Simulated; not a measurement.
# H3 (doublet): trial inputs and their diagnosis at distance H1–H2 along a hydrogen transfer = 0.693 Å

1 input is run for H3 (doublet) as typed; the log has to tell whether the result can be used and what must change.

The runs use an electronic-structure code, Gaussian basis; the settings change from run to run.

9 further runs of the same task are left out: 1 for a mislabelled method, 8 that didn't finish.

## Step 1: What is computed

The geometry derives from fragments relaxed apart (PBE0/def2-TZVP) and kept rigid, so it is no stationary point. A hydrogen atom is moved between rigid fragments.

3 atoms, charge 0, spin multiplicity 2.

Atoms are counted from 1 here; the program's logs count them from 0.

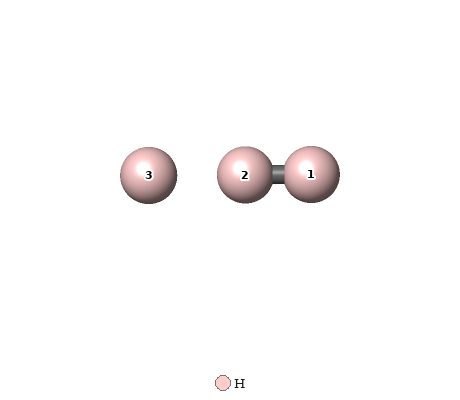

The structure; hydrogen pink; atoms are numbered from 1 in the order of the file.

## Step 2: Attempt 1

in.yaml reads:

```yaml
crystal:
  periodic: [false, false, false]
  atoms:
    - {symbol: H, position_ang: [0.000000, 0.000000, -0.801667]}
    - {symbol: H, position_ang: [0.000000, 0.000000, -0.108667]}
    - {symbol: H, position_ang: [0.000000, 0.000000, 0.910333]}
basis:
  gaussian: {orbitals: def2-SVP}
magnetization: {spin_polarized: false, initial_magnetization: 2}
correlation: {method: fci, electrons: valence}
output: {forces: true}
```

Run with:

```
$ dft run in.yaml --threads 1 --pin off --events-out ev --progress --plain --max-ram 2393MiB
```

The log of the run:

```text
Error: a molecule whose nuclei and cores have a total charge of 3 cannot have a net charge of 0 together with 2 unpaired electrons
```

Run time: 0.03 s. Hardware: 1 thread of Arm Neoverse V2, shared host.

What is wrong: The run was refused. The number of unpaired electrons doesn't fit the electron count. Fix: make charge and initial_magnetization agree.

## Step 3: Summary

| attempt | level | ended | cause | time |
| --- | --- | --- | --- | --- |
| 1 | FCI/def2-SVP | refused | the number of unpaired electrons doesn't fit the electron count | 0.03 s |

1 refused.
